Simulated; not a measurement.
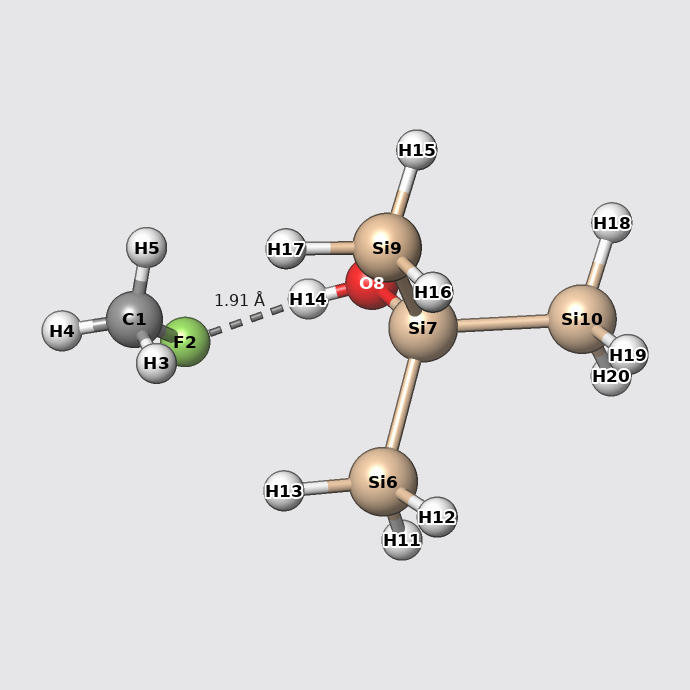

Two molecules or ions; the broken line marks their closest contact (measured against van der Waals radii). The geometry was computed by an optimisation with PBE0-D4/def2-TZVP. No frequency run is at hand to confirm it as a minimum. Program: an electronic-structure code.

Which two species are they?

Answer. CH3F and H10OSi4 (`CF.O[Si]([SiH3])([SiH3])[SiH3]`).

Give the counterpoise-corrected interaction energy (kcal/mol, monomers kept as in the pair) with ωB97M-V/def2-TZVPPD; r2SCAN-D4/def2-TZVPPD; PBE-D4/def2-TZVPPD; revPBE-D4/def2-TZVPPD.

| level | interaction energy (kcal/mol) |
| --- | --- |
| ωB97M-V/def2-TZVPPD | −5.4 |
| r2SCAN-D4/def2-TZVPPD | −5.4 |
| PBE-D4/def2-TZVPPD | −5.5 |
| revPBE-D4/def2-TZVPPD | −4.7 |

Timing: 12 timed runs behind this (inputs of 5 to 20 atoms) took 12 to 21 s of wall time each (median 15 s), on one NVIDIA H100 GPU, with 4 threads (processor not recorded). Some GPUs were shared with other jobs. The program was a development build.
